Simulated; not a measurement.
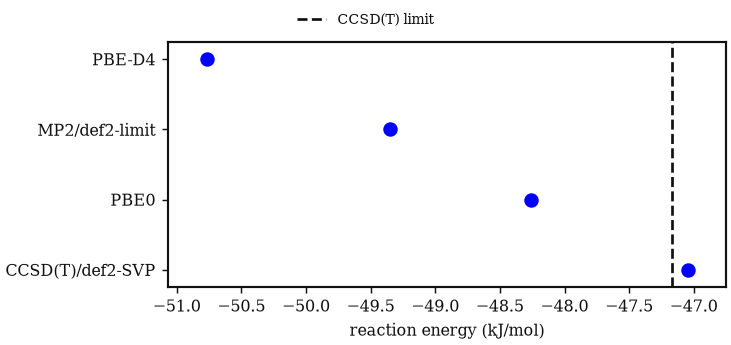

Electronic reaction energy of CH₆OSSn ([CH3][SnH]([OH])[SH]) + CH₃FSn ([CH3][Sn][F]) [singlet] → C₂H₈OSn ([CH3][SnH]([CH3])[OH]) + SnHSF ([F][Sn][SH]) [singlet] (SMILES in brackets) at several levels (functionals in def2-TZVPP unless a basis is named), isolated molecules at PBE0-D4 triple-zeta geometries, minima by their frequencies, no zero-point or thermal terms. The line is frozen-core CCSD(T) at the basis limit (MP2 extrapolated from triple and quadruple zeta, plus CCSD(T) less MP2 in a smaller set). No dispersion term is added to PBE0. The distance of CCSD(T)/def2-SVP to the limit includes basis error. Core potentials past Kr.

**Which level comes closest to the line (CCSD(T) limit), and which misses most?**

Closest CCSD(T)/def2-SVP (−47.0 kJ/mol), against −47.2 kJ/mol; farthest PBE-D4 (−50.8 kJ/mol).

**Give the values.**

```tsv
level	kJ/mol	less CCSD(T) limit
PBE-D4	−50.8	−3.6
MP2/def2-limit	−49.3	−2.2
PBE0	−48.3	−1.1
CCSD(T)/def2-SVP	−47.0	0.1
CCSD(T) limit	−47.2	0.0
```

Note: outer-core shells are correlated without core-valence functions, which makes the correlated values less sure; spin-orbit coupling is left out, and with Sn it can shift these values.
